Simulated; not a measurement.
# Gaps and forces of glassy 61P2O5-28SrO-11Al2O3 (mol %) (97 atoms) up the ladder of functionals, part 4 of 4

What does exact exchange change in glassy 61P2O5-28SrO-11Al2O3 (mol %) (97 atoms)?

Kohn-Sham DFT, PBE, PAW (set soft_2), plane waves.

The cell: 22 P, 5 Sr, 4 Al and 66 O. The quench rate of 500 K/ps is many orders above laboratory rates. The network of bonds at the start is that of the classical potential that made the cell. Sampling is at Γ alone, for a cell whose shortest periodic width is 11 Å.

So far, gap on the k-mesh (eV): step 10 (the reference in detail) 0.993. Also density (g/cm³): step 10 2.78.

### Step 11. Distances and neighbours

Bonds and neighbours are counted at the geometry of the runs.

Density 2.78 g/cm³, 14.07 Å³ an atom.

Pair distribution functions g(r), in bins of 0.2 Å:

| r (Å) | total | O-O | O-P | O-Sr | O-Al | P-P | P-Sr |
| --- | --- | --- | --- | --- | --- | --- | --- |
| 1.40 | 0.95 | 0.00 | 3.10 | 0.00 | 0.00 | 0.00 | 0.00 |
| 1.60 | 3.36 | 0.00 | 10.75 | 0.00 | 0.73 | 0.00 | 0.00 |
| 1.80 | 0.54 | 0.00 | 0.25 | 0.00 | 8.29 | 0.00 | 0.00 |
| 2.00 | 0.12 | 0.00 | 0.00 | 0.00 | 2.11 | 0.00 | 0.00 |
| 2.20 | 0.00 | 0.00 | 0.00 | 0.00 | 0.00 | 0.00 | 0.00 |
| 2.40 | 1.56 | 3.08 | 0.00 | 1.89 | 0.00 | 0.00 | 0.00 |
| 2.60 | 1.41 | 2.60 | 0.06 | 2.65 | 0.00 | 0.00 | 0.00 |
| 2.80 | 0.49 | 0.77 | 0.05 | 1.67 | 0.00 | 0.00 | 0.00 |
| 3.00 | 0.94 | 1.22 | 0.25 | 0.92 | 0.00 | 3.64 | 0.00 |
| 3.20 | 0.76 | 0.71 | 0.58 | 0.00 | 0.38 | 2.05 | 0.96 |
| 3.40 | 0.70 | 0.61 | 0.98 | 0.15 | 0.69 | 0.00 | 0.41 |
| 3.60 | 1.11 | 0.79 | 1.72 | 1.27 | 1.43 | 0.17 | 1.50 |
| 3.80 | 1.19 | 0.71 | 1.81 | 0.92 | 1.70 | 0.78 | 3.77 |
| 4.00 | 1.17 | 0.83 | 1.69 | 0.72 | 1.79 | 0.57 | 2.44 |
| 4.20 | 1.11 | 0.82 | 1.44 | 1.11 | 2.33 | 0.89 | 1.10 |
| 4.40 | 0.98 | 1.00 | 0.78 | 0.84 | 0.96 | 1.75 | 1.78 |
| 4.60 | 1.00 | 1.17 | 0.63 | 1.79 | 0.20 | 1.59 | 0.69 |
| 4.80 | 1.16 | 1.48 | 0.75 | 1.64 | 0.62 | 1.26 | 0.21 |
| 5.00 | 1.02 | 1.19 | 0.76 | 1.11 | 0.90 | 1.17 | 1.40 |
| 5.20 | 0.99 | 1.09 | 0.81 | 1.04 | 0.53 | 1.00 | 1.29 |
| 5.40 | 1.00 | 1.00 | 0.96 | 0.96 | 1.27 | 1.16 | 0.84 |

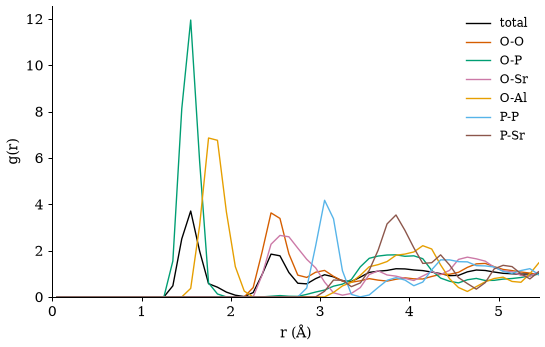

Pair distribution functions, lightly smoothed.

Bonds by pair of elements; cutoffs follow the first minimum of g(r), held within bounds set by covalent radii, and pairs that aren't listed don't count as bonded:

| pair A-B | cutoff (Å) | bonds | mean length (Å) | spread (Å) | shortest (Å) | B about A | A about B |
| --- | --- | --- | --- | --- | --- | --- | --- |
| O-P | 2.08 | 89 | 1.54 | 0.05 | 1.46 | 1.35 | 4.04 |
| O-Sr | 3.23 | 31 | 2.69 | 0.184 | 2.42 | 0.47 | 6.2 |
| O-Al | 2.38 | 18 | 1.83 | 0.097 | 1.67 | 0.273 | 4.5 |

How many atoms have how many bonded neighbours:

| element | mean | 1 | 2 | 3 | 4 | 5 | 6 | 7 |
| --- | --- | --- | --- | --- | --- | --- | --- | --- |
| Al | 4.5 | 0 | 0 | 0 | 2 | 2 | 0 | 0 |
| O | 2.09 | 4 | 52 | 10 | 0 | 0 | 0 | 0 |
| P | 4.04 | 0 | 0 | 0 | 21 | 1 | 0 | 0 |
| Sr | 6.2 | 0 | 0 | 0 | 0 | 1 | 2 | 2 |

Oxygen atoms by the number of network formers (Si, P, Ge, B, Al, As, Ga) bound to them:

| network formers bound to O | O atoms | per cent |
| --- | --- | --- |
| 0 | 0 | 0 |
| 1 | 25 | 37.9 |
| 2 | 41 | 62.1 |

Network units: each former by its oxygen neighbours and how many of them bridge to another former:

| former | O neighbours | bridging O | atoms |
| --- | --- | --- | --- |
| P | 4 | 2 | 7 |
| P | 4 | 3 | 10 |
| P | 4 | 4 | 4 |
| P | 5 | 4 | 1 |
| Al | 4 | 4 | 2 |
| Al | 5 | 5 | 2 |

Rings of the network by King's shortest-path rule, up to 12 atoms, one path for each pair of neighbours; H, halogens, alkali and alkaline-earth atoms are left out, and the last column divides by all other atoms, bonded or not:

| ring size (atoms) | rings | per network atom |
| --- | --- | --- |
| 8 | 2 | 0.022 |
| 10 | 2 | 0.022 |
| 12 | 2 | 0.022 |

First main peaks of g(r), for some of the pairs, lie near 2.5 Å (O-O), 1.5 Å (O-P), 2.6 Å (O-Sr), 1.8 Å (O-Al) and 3.1 Å (P-P). With the cutoffs above, 50 % of Al atoms have 4 and as many 5, 79 % of O atoms have 2, 95 % of P atoms have 4 and 40 % of Sr atoms have 6 and as many 7 bonded neighbours. 62 % of the oxygens bridge two formers (P and Al) and 38 % are non-bridging. The commonest P unit has 4 oxygens, 3 of them shared with other formers (10 of 22 atoms). Rings of 8, 10 and 12 atoms are the most common (33 % each of those counted); sizes run from 8 to 12, where the search stops.

Local excerpt of 8 atoms (numbers count through the whole input) about Al28, one of the 4 Al atoms; x, y, z are measured from there.

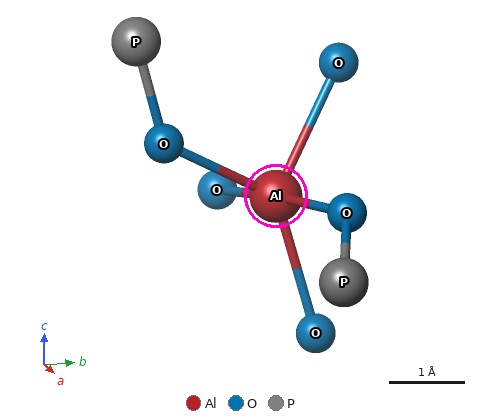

The atoms of the table, within 3.1 Å (arrows a, b, c point along x, y, z); some may hide others; the central atom is ringed.

| atom | x | y | z | distance (Å) | bonds | Löwdin charge (e) | Fx | Fy | Fz (eV/Å) |
| --- | --- | --- | --- | --- | --- | --- | --- | --- | --- |
| Al28 | 0.00 | 0.00 | 0.00 | 0.00 | 5 | 1.35 | -0.47 | -0.93 | 1.70 |
| O75 | 1.73 | 0.53 | 0.17 | 1.82 | 3 | -0.84 | -2.35 | 0.61 | 0.33 |
| O91 | 0.27 | -1.62 | 0.90 | 1.87 | 2 | -0.84 | -0.73 | 1.48 | -5.67 |
| O50 | -1.88 | -0.32 | -0.36 | 1.94 | 2 | -0.79 | 4.71 | -0.22 | 0.58 |
| O64 | 0.19 | 0.50 | -1.88 | 1.95 | 2 | -0.75 | 0.51 | -0.52 | -0.39 |
| O54 | -0.47 | 0.99 | 1.66 | 1.99 | 2 | -0.77 | 0.00 | -0.27 | 0.00 |
| P13 | 0.24 | -1.99 | 2.33 | 3.07 | 4 | 2.19 | 0.92 | 2.94 | 3.80 |
| P5 | 3.09 | 0.13 | -0.41 | 3.12 | 4 | 2.21 | 2.90 | 2.26 | 2.84 |

The column of bonds counts only the pairs O-P within 2.08 Å, O-Sr within 3.23 Å, O-Al within 2.38 Å; other neighbours, such as metal atoms beside each other in a compound, aren't counted, and periodic images can show an atom twice.

### Step 12. Outcome

| Quantity | Value |
| --- | --- |
| free energy per atom | -762.7657 eV/atom |
| pressure | 2.499 GPa |
| r.m.s. force component | 1.627 eV/Å |
| gap (highest filled to lowest empty level) | 0.9929 eV |
| wall time of the 7 DFT runs | 19 min |

**Reading.** In order of size, the gap is 0.985 eV (PBEsol), 0.993 eV (PBE), 1.00 eV (LDA), 1.64 eV (r2SCAN), 2.73 eV (HSE06), 3.06 eV (B3LYP) and 3.51 eV (PBE0). Among the changes of functional, dispersion, potentials or spin set against this reference, functional PBE0 moves the forces most, by 337 meV/Å r.m.s. (21 %). The gap changes by +1.74 eV with HSE06.

Between filled and empty levels lie 0.993 eV (at Γ alone); a semilocal functional tends to put such gaps too low. In a disordered cell it changes from sample to sample, and tail or defect levels can set it. With the cutoffs above, 50 % of Al atoms have 4 and as many 5, 79 % of O atoms have 2, 95 % of P atoms have 4 and 40 % of Sr atoms have 6 and as many 7 bonded neighbours. 62 % of the oxygens bridge two formers (P and Al) and 38 % are non-bridging.

Caveats: The force components of 1.6 eV/Å r.m.s. hold both thermal displacement and the mismatch between the potential that made the cell and DFT. The pressure of 2.5 GPa is that of one thermal frame, in which the classical model's bond lengths enter as well as the volume, without the kinetic term.

Measured cost of this study's runs, whether or not they are used above (SCF and DOS, Sr5Al4P22O66, 97 atoms, k-mesh 1×1×1), all on 4 threads of Arm Neoverse V1, shared host:

| level | cutoff | wall time |
| --- | --- | --- |
| PBE | 420 eV | 27 s |
| HSE06 | 420 eV | 5.7 min |
| r2SCAN | 500 eV | 62 s |
| LDA | 420 eV | 28 s |
| PBE0 | 420 eV | 5.8 min |
| PBEsol | 420 eV | 27 s |
| B3LYP | 420 eV | 5.5 min |

[Hosts, paths, dates, database ids (printed as entryN), source tags and the programs' standing remarks are cut or masked in the printed files.]
